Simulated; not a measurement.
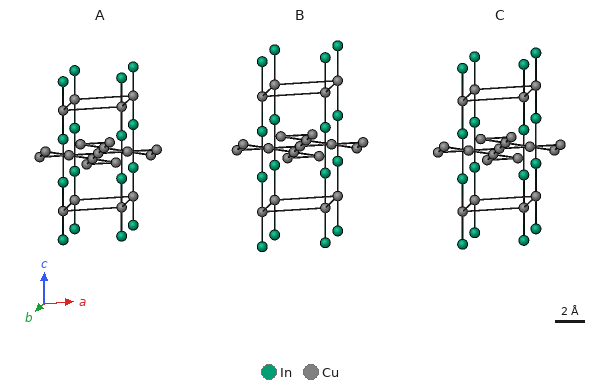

3 geometries from one relaxation of crystalline InCu2 (a generated structure, set up in P6/mmm) (coarse preliminary run), in shuffled order. The picture is a ball-and-stick view of the cell of the calculation, seen from a free direction.

These are results of DFT PBE, scalar-relativistic, plane waves, PAW, not measurements. Set-up: plane-wave cutoff 420 eV; k-point mesh 6 × 6 × 4; occupations gaussian; smearing width 0.1 eV; no spin polarisation; cell and atoms relaxed; force threshold 0.04 eV/Å; at most 70 steps.

Order the frames from highest to lowest energy.

Answer. A, C, B. They are steps 0, 2, 9, at +3.127 eV per cell of the calculation, +0.302 eV per cell of the calculation relative to the last. The largest moves relative to the cell, 0.13 Å, are those of In atoms. Cu stays in place. Cell: a = b 4.403 → 4.745 Å (+7.8 %), c 7.267 → 8.331 Å (+14.6 %). Volume +33.1 %. Some distances before and after: Cu–In 2.081 → 2.519 Å, Cu–In 2.694 → 2.888 Å, Cu–Cu 2.202 → 2.372 Å. The space group stays P6/mmm (No. 191). After 7 accepted moves (9 points after the start) the energy has fallen by 3.127 eV per cell of the calculation. The largest force component goes from 4.7 to 0.0044 eV/Å. Pressure: 26.06 GPa at the start and 0.00 GPa at the end. At 2 points the geometry stayed and the basis and grid were re-selected for the new cell (energy shift of 64.8 meV per cell of the calculation at most each time). Cost: 3 min on 1 thread of Intel(R) Xeon(R) Processor @ 2.70GHz (shared host), peak memory 0.54 GiB.
